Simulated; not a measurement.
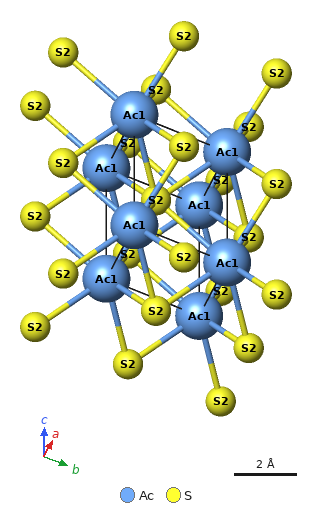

Crystalline AcS (built on the WC type), before the relaxation. Style: ball-and-stick. Shown: the cell of the calculation, from a free direction.

All numbers below come from DFT r2SCAN, scalar-relativistic, plane waves, PAW.

The input:
```yaml
crystal:
  lattice:
    - [4.1144247604, 0.0, 0.0]
    - [-2.0572123802, 3.5631963645, 0.0]
    - [0.0, 0.0, 3.9943677125]
  atoms:
    - { symbol: Ac, position: [0.0, 0.0, 0.0] }
    - { symbol: S, position: [0.6666666667, 0.3333333333, 0.5] }
basis:
  ecutwfc: 600
  ecutrho_ratio: 5
kpoints:
  mp_grid: { grid: [10, 10, 8] }
hamiltonian:
  xc: r2scan
scf:
  occupations: { method: gaussian, width: 0.05 }
output:
  forces: true
  stress: true
  eigenvalues: true
relax:
  f_tol: 0.02
  max_steps: 40
  cell: { stress_tol: 0.2, fix: [volume] }
```

Predict the outcome.

Over 1 accepted move (2 points after the start) the energy falls by 0.1 meV per atom. All forces vanish by symmetry, so only the cell relaxes. The pressure goes from −0.29 to −0.34 GPa. The SCF was repeated once at an unchanged geometry on a basis and grid sized afresh for the cell, which shifted the energy by less than 0.05 meV per atom at most. The atoms keep their places relative to the cell (all moves are under 0.005 Å). The drawn cell changes at constant volume: a = b 4.114 → 4.104 Å (−0.2 %), c 3.994 → 4.014 Å (+0.5 %). The space group stays P-6m2 (No. 187).

The structure at the end:

```
CELL_PARAMETERS angstrom
4.10440 0.00000 0.00000
-2.05220 3.55451 0.00000
0.00000 0.00000 4.01390
ATOMIC_POSITIONS crystal
Ac 0.00000 0.00000 0.00000
S 0.66667 0.33333 0.50000
```

Timing: the r2SCAN fixed-volume relaxation behind this (2 atoms in its input) took 37 s of wall time on 2 threads (processor not recorded). The program was a development build.
